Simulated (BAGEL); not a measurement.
# C2H4F2Si (SMILES FC(F)=C[SiH3]): HF/STO-3G (density fitting with qzvpp-jkfit)

Aim: the energy change on altering one bond length of C2H4F2Si at HF/STO-3G (density fitting with qzvpp-jkfit), from 2 runs. 

The results are computed with BAGEL 1.2.2.

3 further runs of the same task are left out: 2 that didn't finish, 1 set aside as unsound or not needed.

### 1 The structure to begin with

C2H4F2Si has 9 atoms, charge 0, and is taken as a singlet. As SMILES, `FC(F)=C[SiH3]`. The shape is that of a GFN2-xTB optimisation.

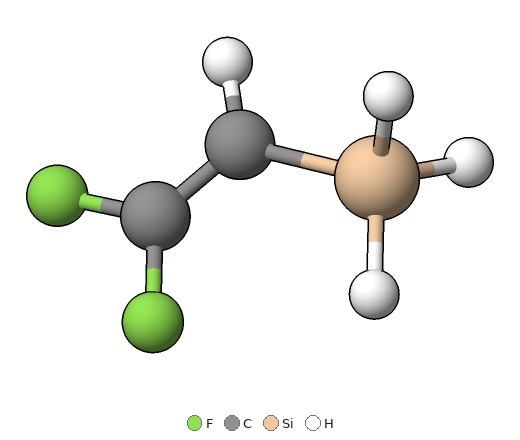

The structure, seen from a chosen angle (fluorine green, carbon grey, silicon light orange, hydrogen white).

### 2 A single-point energy at HF/STO-3G (density fitting with qzvpp-jkfit)

calc.json reads:

```json
{ "bagel" : [

{
  "title" : "molecule",
  "basis" : "sto-3g",
  "df_basis" : "qzvpp-jkfit",
  "angstrom" : true,
  "geometry" : [
    { "atom" : "F", "xyz" : [    2.738230,    0.193230,    0.205380 ] },
    { "atom" : "C", "xyz" : [    1.473310,   -0.212490,    0.079970 ] },
    { "atom" : "F", "xyz" : [    1.469660,   -1.536390,   -0.047280 ] },
    { "atom" : "C", "xyz" : [    0.414840,    0.563250,    0.082810 ] },
    { "atom" : "Si", "xyz" : [   -1.353520,   -0.060240,   -0.098070 ] },
    { "atom" : "H", "xyz" : [    0.603700,    1.618460,    0.197220 ] },
    { "atom" : "H", "xyz" : [   -1.353190,   -1.513090,   -0.225470 ] },
    { "atom" : "H", "xyz" : [   -1.911780,    0.578080,   -1.291650 ] },
    { "atom" : "H", "xyz" : [   -2.081250,    0.369200,    1.097090 ] }
  ]
},
{
  "title" : "hf"
},
{
  "title" : "print",
  "file" : "orbitals.molden",
  "orbitals" : true
}

]}
```

Started as:

```bash
$ BAGEL_NUM_THREADS=1 BAGEL calc.json > calc.out
```

The log of the run:

```text
* using 1 threads per process

  ===============================================================
  ===============================================================

  *** Geometry ***

  { "atom" : "F", "xyz" : [      5.174505,      0.365152,      0.388112 ] },
  { "atom" : "C", "xyz" : [      2.784152,     -0.401548,      0.151121 ] },
  { "atom" : "F", "xyz" : [      2.777255,     -2.903356,     -0.089346 ] },
  { "atom" : "C", "xyz" : [      0.783934,      1.064388,      0.156488 ] },
  { "atom" : "Si", "xyz" : [     -2.557782,     -0.113837,     -0.185325 ] },
  { "atom" : "H", "xyz" : [      1.140828,      3.058446,      0.372692 ] },
  { "atom" : "H", "xyz" : [     -2.557158,     -2.859326,     -0.426077 ] },
  { "atom" : "H", "xyz" : [     -3.612741,      1.092413,     -2.440865 ] },
  { "atom" : "H", "xyz" : [     -3.932992,      0.697687,      2.073200 ] },

  Number of auxiliary basis functions:      504

  Since a DF basis is specified, we compute 2- and 3-index integrals:
    o Being stored without compression. Storage requirement is 0.004 GB

  Number of basis functions:       33
  Number of electrons      :       48

    * METHOD: MOLECULE                             0.16

  *** RHF ***

  === Nuclear Repulsion ===
   218.1589200964

      * DIIS with orbital gradients will be used.

  === RHF iteration (sto-3g) ===
      0       -558.67630688          0.01835744           0.02
      1       -558.77831345          0.00616918           0.02
      2       -558.78901926          0.00128065           0.02
      3       -558.79002157          0.00052076           0.02
      4       -558.79016438          0.00011557           0.02
      5       -558.79017662          0.00002267           0.02
      6       -558.79017709          0.00000606           0.02
      7       -558.79017712          0.00000172           0.02
      8       -558.79017713          0.00000029           0.03
      9       -558.79017713          0.00000011           0.02
     10       -558.79017713          0.00000003           0.03
     11       -558.79017713          0.00000001           0.02
    * SCF iteration converged.

    * Permanent dipole moment:
           (    0.433642,    -0.138181,     0.016155) a.u.

    * METHOD: HF                                   0.37

    * METHOD: PRINT                                0.00

  ===============================================================
```

It took 0.7 s on 1 thread of Arm Neoverse V2, shared host; peak memory 0.081 GiB.

### 3 The distorted shape at the same level

input.json reads:

```json
{ "bagel": [

{
  "title": "molecule",
  "basis": "sto-3g",
  "df_basis": "qzvpp-jkfit",
  "angstrom": true,
  "geometry": [
    { "atom": "F", "xyz": [    2.587145,   -0.650920,    0.113854 ] },
    { "atom": "C", "xyz": [    1.322225,   -1.056640,   -0.011556 ] },
    { "atom": "F", "xyz": [    1.318575,   -2.380540,   -0.138806 ] },
    { "atom": "C", "xyz": [    0.263755,   -0.280900,   -0.008716 ] },
    { "atom": "Si", "xyz": [   -1.504605,   -0.904390,   -0.189596 ] },
    { "atom": "H", "xyz": [    0.603700,    1.618460,    0.197220 ] },
    { "atom": "H", "xyz": [   -1.504275,   -2.357240,   -0.316996 ] },
    { "atom": "H", "xyz": [   -2.062865,   -0.266070,   -1.383176 ] },
    { "atom": "H", "xyz": [   -2.232335,   -0.474950,    1.005564 ] }
  ]
},
{ "title": "hf" },
{ "title": "print", "file": "orbitals.molden", "orbitals": true }

]}
```

Started as:

```bash
$ BAGEL_NUM_THREADS=1 BAGEL input.json > input.out
```

The log of the run:

```text
* using 1 threads per process

  ===============================================================
  ===============================================================

  *** Geometry ***

  { "atom" : "F", "xyz" : [      4.888995,     -1.230061,      0.215153 ] },
  { "atom" : "C", "xyz" : [      2.498643,     -1.996760,     -0.021838 ] },
  { "atom" : "F", "xyz" : [      2.491746,     -4.498569,     -0.262305 ] },
  { "atom" : "C", "xyz" : [      0.498425,     -0.530824,     -0.016471 ] },
  { "atom" : "Si", "xyz" : [     -2.843291,     -1.709049,     -0.358285 ] },
  { "atom" : "H", "xyz" : [      1.140828,      3.058446,      0.372692 ] },
  { "atom" : "H", "xyz" : [     -2.842668,     -4.454538,     -0.599036 ] },
  { "atom" : "H", "xyz" : [     -3.898250,     -0.502799,     -2.613824 ] },
  { "atom" : "H", "xyz" : [     -4.218502,     -0.897525,      1.900241 ] },

  Number of auxiliary basis functions:      504

  Since a DF basis is specified, we compute 2- and 3-index integrals:
    o Being stored without compression. Storage requirement is 0.004 GB

  Number of basis functions:       33
  Number of electrons      :       48

    * METHOD: MOLECULE                             0.16

  *** RHF ***

  === Nuclear Repulsion ===
   215.1783463259

      * DIIS with orbital gradients will be used.

  === RHF iteration (sto-3g) ===
      0       -558.45334956          0.01909094           0.02
      1       -558.56240727          0.00591390           0.02
      2       -558.57318864          0.00125458           0.02
      3       -558.57425976          0.00044537           0.02
      4       -558.57433451          0.00014718           0.02
      5       -558.57434919          0.00003588           0.02
      6       -558.57435020          0.00000741           0.02
      7       -558.57435025          0.00000240           0.02
      8       -558.57435025          0.00000043           0.02
      9       -558.57435025          0.00000015           0.02
     10       -558.57435025          0.00000007           0.02
     11       -558.57435025          0.00000002           0.02
     12       -558.57435025          0.00000001           0.02
    * SCF iteration converged.

    * Permanent dipole moment:
           (    0.521903,    -0.000548,     0.035354) a.u.

    * METHOD: HF                                   0.38

    * METHOD: PRINT                                0.00

  ===============================================================
```

Run time: 0.7 s. Hardware: 1 thread of Arm Neoverse V2, shared host; peak memory 0.081 GiB.

### 4 Summary of results

At HF/STO-3G (density fitting with qzvpp-jkfit):

```
                                                         quantity          value
                                        first shape: total energy  -558.79018 Eh
                                       first shape: dipole moment         1.16 D
                                         first shape: HOMO energy       -7.79 eV
                                         first shape: LUMO energy        8.70 eV
                                       first shape: HOMO–LUMO gap       16.49 eV
                                    distorted shape: total energy  -558.57435 Eh
                                   distorted shape: dipole moment         1.33 D
                                     distorted shape: HOMO energy       -7.76 eV
                                     distorted shape: LUMO energy        5.25 eV
                                   distorted shape: HOMO–LUMO gap       13.01 eV
energy change with the C4–H6 bond stretched from 1.078 to 1.941 Å       5.873 eV
```

With the C4–H6 bond stretched from 1.078 to 1.941 Å the energy rises by 5.87 eV (567 kJ/mol). The first shape isn't relaxed at this level, so the change isn't measured from a minimum. A restricted reference can't describe the breaking bond well at this length. The minimal basis adds a large error of its own.
